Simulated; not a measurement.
**V: band-structure calculation**

System: V (2 atoms in the cell).
Method: DFT, PBEsol, all-electron LAPW, scalar-relativistic, no spin polarisation.

Its volume is 0.55 times that of the source entry. It belongs to a series of runs on one base structure; here: volume scaled by 0.55, LAPW. Figures and captions count atoms from 1; the log counts them from 0 in places.

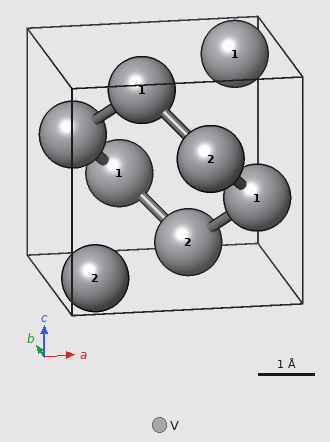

**Figure 1.** The structure as given in the input (ball-and-stick view of the cell 4 times as large as that of the calculation, set on its symmetry axes, seen slightly off an axis; atoms are numbered from 1 in the order of the input). An atom can appear more than once, as a periodic image. Near neighbours in the periodic cell (some may lie outside the picture): V has 4 V at 1.84 Å.

## Input
```yaml
crystal:
  lattice:
    - [0.0, 2.126233173, 2.126233173]
    - [2.126233173, 0.0, 2.126233173]
    - [2.126233173, 2.126233173, 0.0]
  atoms:
    - { symbol: V, position: [-0.125, -0.125, -0.125] }
    - { symbol: V, position: [0.125, 0.125, 0.125] }
kpoints:
  mp_grid: { grid: [14, 14, 14] }
  band_path:
    path:
      - [0.0, 0.0, 0.0]
      - [0.5, 0.0, 0.5]
      - [0.625, 0.25, 0.625]
      - [0.375, 0.375, 0.75]
      - [0.0, 0.0, 0.0]
      - [0.5, 0.5, 0.5]
      - [0.5, 0.25, 0.75]
      - [0.5, 0.0, 0.5]
    npoints: 8
scf:
  occupations: { method: fermi_dirac, width: 0.08 }
hamiltonian:
  xc: pbesol
  pseudopotentials: { kind: all_electron, lapw: { basis_error: 0.001 } }
output:
  forces: true
  stress: true
  eigenvalues: true
  populations: true
  dos: { projected: true, de: 0.2, e_range: [-14, 8] }
```

Run as:
```bash
dft run input.yaml --threads 1 --pin off --max-ram 2048MiB --backend cpu --events-out ev --progress --plain --runs-dir out
```

## Output
```
V: projections on atomic orbitals take those of the free atom 1s2 2s2 2p6 3s2 3p6 3d3 4s2, of charge +0.00 (hamiltonian.pseudopotentials.projection_atoms)
LAPW: plane waves up to 11.990 Å⁻¹, error target 1.0e-3 eV per atom; small_component_spin mean_spin; V in spheres of 0.921 Å, 21 of its electrons in bands, Dirac shells [] (how accurate: hamiltonian.pseudopotentials.lapw.basis_error, Limitations)
Engine: dft, aarch64-unknown-linux-gnu
Pseudopotentials: kind: all_electron
Pseudopotential: V, LAPW, valence charge 21, lapw/all_electron/scalar/gaussian/V, Koelling and Harmon's equation, gaussian nucleus
Functional definition: PBEsol
  exchange = pbesol_x
  correlation = pbesol_c
Crystal: 2 atoms, lattice volume = 19.225 Å³
Basis set: ecut = 547.7308193921884 eV, 537 PW (Γ), exchange–correlation at level 2
Bands: 26, of which v1, the nominal top of the filled ones, is band 21 counted from 1 (20 counted from 0)
Symmetry: 48 space group operations
Space group: Fd-3m (ITA 227), of the structure as read, at distance tolerance 2.7e-5 Å
k-points: 104 of 2744
Non-local potential: V, projectors of the file, none
Initial density: superposition of atomic densities (chi_scale 0.1, normalization cell)
Initial wavefunctions: plane waves of lowest kinetic energy (no species holds an atomic orbital)
Functional: x = pbesol(κ = 0.804, μ = 0.12345679012345678), c = pbesol(β = 0.046)
iter 1 solved again at ethr=4.94e-3 eV; its pass at ethr=1.00e-1 eV (dr2=2.07e0 eV) is discarded
SCF iter   1: F=—  HF=-51601.696656 eV  |F-HF|=—  |Δ(HF+E_count)|=         —  Δρ=9.54e-2  dr2=2.08e0  ethr=4.94e-3  ⟨swp⟩=2.0  Hψ=18138  notcnv=0
preconditioner: auto → Kerker (q_TF=auto, 3.108 Å⁻¹)  [metal: Δε(μ)=0.062 eV  Ē_g=6.070 eV  σ=0.080 eV  W_gap=0.19  n_scr=14 (ndim 8)  ℏωp=26.8 eV  f_vac=0.000  D(μ)=1.74/eV (n_scr^D=14)]
SCF iter   2: F=—  HF=-51601.052056 eV  |F-HF|=—  |Δ(HF+E_count)|=   6.45e-1  Δρ=5.09e-2  dr2=6.19e-1  ethr=4.94e-3  ⟨swp⟩=2.1  Hψ=8650  notcnv=0
SCF iter   3: F=—  HF=-51600.880752 eV  |F-HF|=—  |Δ(HF+E_count)|=   1.71e-1  Δρ=2.70e-2  dr2=1.88e-1  ethr=1.47e-3  ⟨swp⟩=2.0  Hψ=8185  notcnv=0
iter 4 solved again at ethr=3.32e-6 eV; its pass at ethr=4.48e-4 eV (dr2=1.39e-3 eV) is discarded
SCF iter   4: F=—  HF=-51600.822699 eV  |F-HF|=—  |Δ(HF+E_count)|=         —  Δρ=5.07e-3  dr2=1.41e-3  ethr=3.32e-6  ⟨swp⟩=2.3  Hψ=14405  notcnv=0
the basis was enlarged: its passes take 94.8 KiB over the memory plan, 1 of 1 planned eigensolver slots
SCF iter   5: F=—  HF=-51600.820445 eV  |F-HF|=—  |Δ(HF+E_count)|=   2.25e-3  Δρ=1.15e-3  dr2=1.42e-4  ethr=3.32e-6  ⟨swp⟩=3.0  Hψ=8717  notcnv=0
SCF iter   6: F=—  HF=-51600.820461 eV  |F-HF|=—  |Δ(HF+E_count)|=   1.56e-5  Δρ=2.17e-4  dr2=4.23e-6  ethr=3.37e-7  ⟨swp⟩=2.0  Hψ=8306  notcnv=0
SCF iter   7: F=—  HF=-51600.820462 eV  |F-HF|=—  |Δ(HF+E_count)|=   1.64e-6  Δρ=3.62e-5  dr2=2.27e-7  ethr=1.01e-8  ⟨swp⟩=3.0  Hψ=8564  notcnv=0
SCF iter   8: F=-51600.820462 eV  HF=-51600.820462 eV  |F-HF|=2.91e-10  |Δ(HF+E_count)|=   6.97e-8  Δρ=5.64e-6  dr2=2.82e-9  ethr=5.41e-10  ⟨swp⟩=2.4  Hψ=8356  notcnv=0
SCF 1 converged in 8 iterations: F = -51600.820462 eV  dr2 = 2.82e-9
```

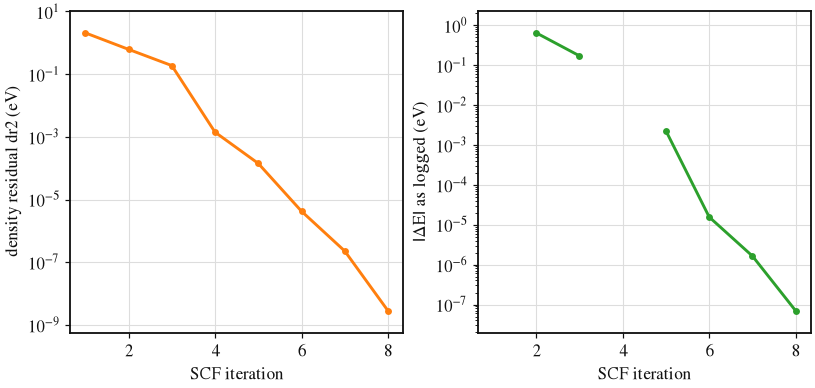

**Figure 2.** Convergence of the self-consistent field: density residual dr2 and size of the energy change against the SCF iteration. The residual falls at every step.

```
NSCF: frozen V_eff on 57 k-points
SCF converged after 8 iterations
Free energy (F): -51600.820462 eV
Harris-Foulkes:  -51600.820462 eV  (|F-HF|=2.91e-10)
Internal energy: -51600.779087 eV  (E = F + TS)
E sigma→0 (E₀):  -51600.799775 eV
Entropy (-TS):   -0.041375 eV (-20.688 meV/atom)
Fermi energy:    25.392850 eV
--- Per-component energies (eV) ---
  E_band       = -7988.689200
  E_kinetic    = 52194.558267
  E_xc         = -2437.683623
  E_electrostatic = -101357.653730  (all electrons and nuclei)
  E_smearing   = -0.041375  (= −TS)
  E_closure    = 0.000000  (closes the sum)
  E_atoms      = -51591.853976  (free atoms, spherical and without spin; not in F)
  Σ components = -51600.820462   (vs F -51600.820462, Δ=0.00e0)
  Basis errors (estimates in eV, not in F): energy 4.9e-4 per atom: plane waves 4.4e-4 (2.6e-4 summed), levels above the bands 8.6e-35, relativity 5.6e-8, radial functions 4.6e-5, core shells 5.0e-14; eigenvalues (radial functions only) 2.5e-7; not estimated: angular momenta, meshes, grids; target (lapw.basis_error) 1.0e-3; muffin-tin radii V 0.921 Å
--- Forces (eV/Å), atoms counted from 1 ---
  atom   1  V     -0.00000000    -0.00000000     0.00000000
  atom   2  V      0.00000000    -0.00000000    -0.00000000
  max |Σ_I F_I| component: 2.22e-16 eV/Å
--- Stress (GPa, compression-positive) ---
      149.255070       0.000000      -0.000000
        0.000000     149.255070       0.000000
       -0.000000       0.000000     149.255070
  P = ⅓ Tr σ = 149.2551 GPa (1492.551 kbar)
--- Band table (eV; the first three rows and the last of 104) ---
  k-point 0: bands = ["-568.5520", "-568.5520", "-469.4730", "-469.4730", "-469.4730", "-469.4730", "-469.4730", "-469.4730", "-40.2602", "-35.9794", "-14.2003", "-14.2003", "-14.2003", "-10.7354", "-10.7354", "-10.7354", "18.0459", "21.3046", "21.3046", "23.8782", "23.8782", "23.8782", "28.0893", "28.0893", "28.0893", "32.2603"]
  k-point 1: bands = ["-568.5520", "-568.5520", "-469.4730", "-469.4730", "-469.4730", "-469.4730", "-469.4730", "-469.4730", "-40.2254", "-36.0275", "-14.2319", "-14.2319", "-14.2066", "-10.7136", "-10.6971", "-10.6971", "18.2028", "21.2175", "21.2175", "23.8637", "24.0409", "24.0409", "27.8820", "28.0281", "28.0281", "32.2540"]
  k-point 2: bands = ["-568.5520", "-568.5520", "-469.4730", "-469.4730", "-469.4730", "-469.4730", "-469.4730", "-469.4730", "-40.1237", "-36.1662", "-14.3170", "-14.3170", "-14.2272", "-10.6481", "-10.5935", "-10.5935", "18.6353", "21.0515", "21.0515", "23.8740", "24.3745", "24.3745", "27.2853", "27.9122", "27.9122", "32.2273"]
  k-point 103: bands = ["-568.5520", "-568.5520", "-469.4730", "-469.4730", "-469.4730", "-469.4730", "-469.4730", "-469.4730", "-38.2905", "-38.2905", "-15.3653", "-15.3653", "-12.2099", "-12.2099", "-9.4080", "-9.4080", "18.9676", "18.9676", "23.8617", "23.8617", "26.0066", "26.0066", "27.6164", "27.6164", "31.9763", "31.9763"]
--- Löwdin populations: 2 sites ---
  site symbol       q [e]
     0      V     22.9528
     1      V     22.9528
  spilling = 0.002053 (of n_electrons = 46.000000)
```

## File dos.tsv
```
# E-E_F[eV]	g_bin_mean(E)[states/eV]	N(E)
# format = dft-dos/2
# fermi_ev = 25.392850
# fermi_mp_grid = 14 14 14
# fermi_mp_shift = 0 0 0
# tetrahedron_fermi_ev = 25.391706
# g_bin_mean(E): the states in a bin one row spacing wide, centred on E, divided by that spacing. States that the method places at a single energy (under output.dos.method: tetrahedron, those of a tetrahedron whose four corners have one energy) are counted whole in the row whose bin holds that energy (on the edge of two bins, in the lower row). The sum of g_bin_mean over a run of rows, times the row spacing, is the number of states from half a spacing under the first of them to half a spacing over the last (a plain sum, not the trapezoid rule).
-14.000000	0.000000e0	3.200000e1
-13.800000	0.000000e0	3.200000e1
-13.600000	0.000000e0	3.200000e1
-13.400000	0.000000e0	3.200000e1
-13.200000	0.000000e0	3.200000e1
-13.000000	0.000000e0	3.200000e1
-12.800000	0.000000e0	3.200000e1
-12.600000	0.000000e0	3.200000e1
-12.400000	0.000000e0	3.200000e1
-12.200000	0.000000e0	3.200000e1
-12.000000	0.000000e0	3.200000e1
-11.800000	0.000000e0	3.200000e1
-11.600000	0.000000e0	3.200000e1
-11.400000	0.000000e0	3.200000e1
-11.200000	0.000000e0	3.200000e1
-11.000000	0.000000e0	3.200000e1
-10.800000	0.000000e0	3.200000e1
-10.600000	0.000000e0	3.200000e1
-10.400000	0.000000e0	3.200000e1
-10.200000	0.000000e0	3.200000e1
-10.000000	0.000000e0	3.200000e1
-9.800000	0.000000e0	3.200000e1
-9.600000	0.000000e0	3.200000e1
-9.400000	0.000000e0	3.200000e1
-9.200000	0.000000e0	3.200000e1
-9.000000	0.000000e0	3.200000e1
-8.800000	0.000000e0	3.200000e1
-8.600000	0.000000e0	3.200000e1
-8.400000	0.000000e0	3.200000e1
-8.200000	0.000000e0	3.200000e1
-8.000000	0.000000e0	3.200000e1
-7.800000	0.000000e0	3.200000e1
-7.600000	0.000000e0	3.200000e1
-7.400000	2.919030e-4	3.200000e1
-7.200000	2.824181e-2	3.200179e1
-7.000000	5.578982e-2	3.201061e1
-6.800000	8.006426e-2	3.202434e1
-6.600000	1.547356e0	3.210606e1
-6.400000	2.298249e0	3.262063e1
-6.200000	1.836809e0	3.297868e1
-6.000000	2.061571e0	3.337034e1
-5.800000	2.399962e0	3.381245e1
-5.600000	2.388541e0	3.431629e1
-5.400000	2.439336e0	3.479084e1
-5.200000	1.626993e0	3.520800e1
-5.000000	1.253151e0	3.548605e1
-4.800000	8.972980e-1	3.570145e1
-4.600000	5.760654e-1	3.584857e1
-4.400000	3.430665e-1	3.593361e1
-4.200000	5.085909e-1	3.600701e1
-4.000000	1.159908e0	3.617129e1
-3.800000	1.359810e0	3.643586e1
-3.600000	1.145507e0	3.669355e1
-3.400000	9.602531e-1	3.689901e1
-3.200000	8.903245e-1	3.708488e1
-3.000000	8.380079e-1	3.725531e1
-2.800000	7.794247e-1	3.741925e1
-2.600000	7.300621e-1	3.756774e1
-2.400000	7.674731e-1	3.771532e1
-2.200000	9.133306e-1	3.788720e1
-2.000000	8.768088e-1	3.806826e1
-1.800000	1.301372e0	3.826510e1
-1.600000	1.997184e0	3.858931e1
-1.400000	3.267887e0	3.919778e1
-1.200000	2.311209e0	3.969823e1
-1.000000	2.167754e0	4.014672e1
-0.800000	2.003456e0	4.056932e1
-0.600000	1.763150e0	4.094544e1
-0.400000	1.656830e0	4.127819e1
-0.200000	1.829504e0	4.162507e1
0.000000	1.967550e0	4.200224e1
0.200000	2.592802e0	4.244955e1
0.400000	2.185726e0	4.300085e1
0.600000	1.241293e0	4.328489e1
0.800000	1.674071e0	4.355825e1
1.000000	2.114854e0	4.395044e1
1.200000	1.774748e0	4.435088e1
1.400000	1.523747e0	4.467776e1
1.600000	1.376702e0	4.496554e1
1.800000	1.577140e0	4.524967e1
2.000000	1.957298e0	4.562148e1
2.200000	1.823248e0	4.598069e1
2.400000	2.400207e0	4.640768e1
2.600000	2.789443e0	4.690403e1
2.800000	2.232394e0	4.745742e1
3.000000	1.587672e0	4.783322e1
3.200000	1.057266e0	4.809296e1
3.400000	8.615413e-1	4.827102e1
3.600000	1.181899e0	4.846320e1
3.800000	2.135748e0	4.880316e1
4.000000	1.325853e0	4.917113e1
4.200000	7.105071e-1	4.937423e1
4.400000	7.127579e-1	4.948892e1
4.600000	9.749018e-1	4.967579e1
4.800000	9.996821e-1	4.986521e1
5.000000	1.083339e0	5.007452e1
5.200000	1.223260e0	5.030115e1
5.400000	1.470833e0	5.056982e1
5.600000	1.628474e0	5.088595e1
5.800000	1.518242e0	5.120581e1
6.000000	1.173236e0	5.148259e1
6.200000	9.285205e-1	5.167985e1
6.400000	8.168764e-1	5.185992e1
6.600000	2.475436e-1	5.197150e1
6.800000	6.999142e-2	5.199620e1
7.000000	0.000000e0	5.200000e1
7.200000	0.000000e0	5.200000e1
7.400000	0.000000e0	5.200000e1
7.600000	0.000000e0	5.200000e1
7.800000	0.000000e0	5.200000e1
8.000000	0.000000e0	5.200000e1
```

## File populations.tsv
```
# site	symbol	l	j	q
# orbitals = lowdin
# n_electrons = 46.000000
# spilling = 0.002053
# projection_atom_V: 1s2 2s2 2p6 3s2 3p6 3d3 4s2
0	V	0_1S	-	1.999893
0	V	0_2S	-	1.994114
0	V	0_3S	-	1.874405
0	V	0_4S	-	0.563417
0	V	1_2P	-	5.999787
0	V	1_3P	-	5.906693
0	V	2_3D	-	4.614474
1	V	0_1S	-	1.999893
1	V	0_2S	-	1.994114
1	V	0_3S	-	1.874405
1	V	0_4S	-	0.563417
1	V	1_2P	-	5.999787
1	V	1_3P	-	5.906693
1	V	2_3D	-	4.614474
```

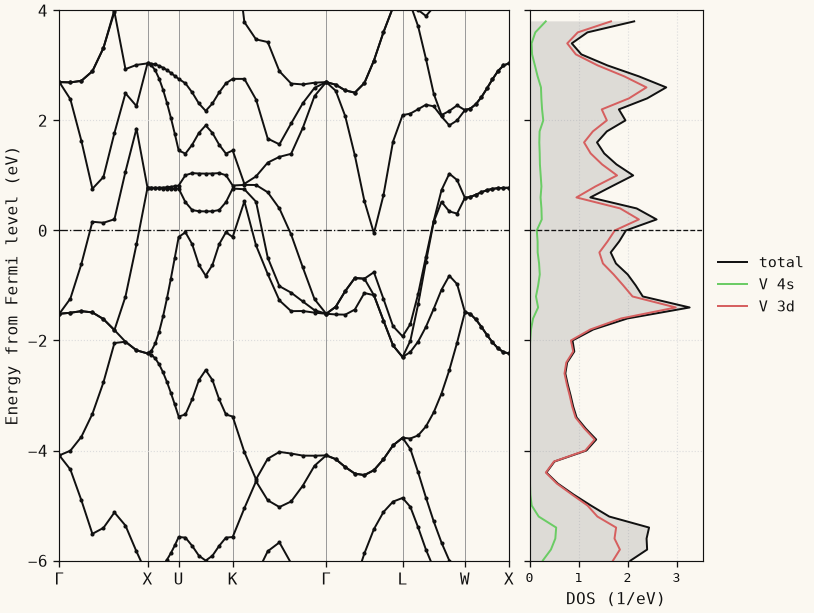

**Figure 3.** Band structure along Γ–X–U–K–Γ–L–W–X and density of states (projected on atomic shells), with energies from the Fermi level. Bands cross the Fermi level: a metal at this level of theory.

## Key numbers

```csv
quantity,value
outcome,converged
space group (tolerance 0.01 Å),Fd-3m (227)
electrons in bands (core shells apart),42
free energy,−51600.8205 eV
Fermi energy,25.393 eV
pressure,149.26 GPa
electronic character,metal
largest force (length of the vector),under 0.001 eV/Å
hardware,"1 thread of Arm Neoverse V1, 112 GiB of memory available, shared host"
wall time,44 s
peak memory,0.48 GiB
```

## Remarks

The run has no spin polarisation, so a magnetic state may lie lower. The cell is under a pressure of 149 GPa at this level, so it is not at its equilibrium volume.
